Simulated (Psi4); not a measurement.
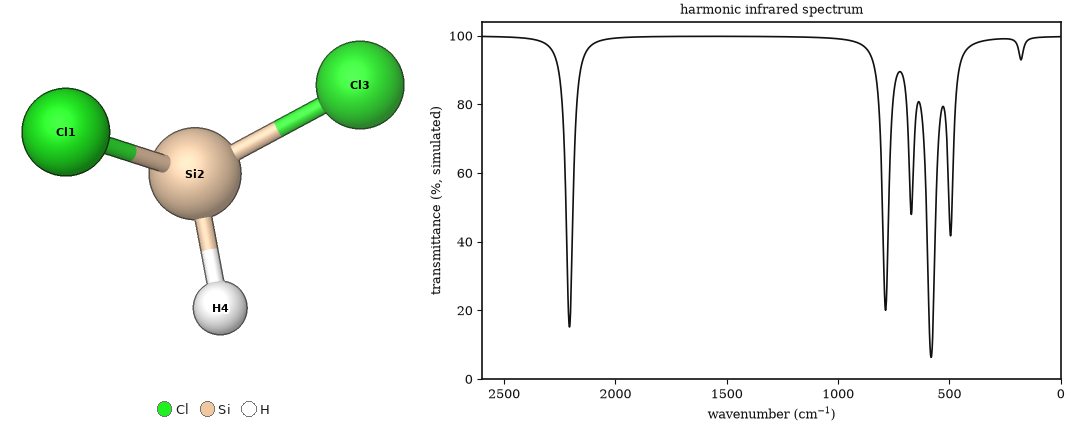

Infrared spectrum of SiHCl₂, SMILES Cl[SiH]Cl, doublet. Unscaled harmonic wavenumbers and double-harmonic intensities, r2SCAN/6-31G(d) with Psi4, at a geometry relaxed at this level, isolated molecule. Lorentzian lines of 24 cm⁻¹ full width. Close modes add up in the curve.

> Which lines are the most intense?

581.9 cm⁻¹ (165.3 km/mol), 2206.2 cm⁻¹ (114.1 km/mol) and 786.6 cm⁻¹ (96.2 km/mol).

> List the modes.

| cm⁻¹ | km/mol |
| --- | --- |
| 178.2 | 4.1 |
| 494.5 | 49.5 |
| 581.9 | 165.3 |
| 671.0 | 40.2 |
| 786.6 | 96.2 |
| 2206.2 | 114.1 |

Note: double-zeta basis.

Time and hardware: the Psi4 run behind this (4 atoms in its input) needed 63 s (wall time) on one thread of Intel Xeon Platinum 8488C (Sapphire Rapids). The host was shared, so the time is rough.
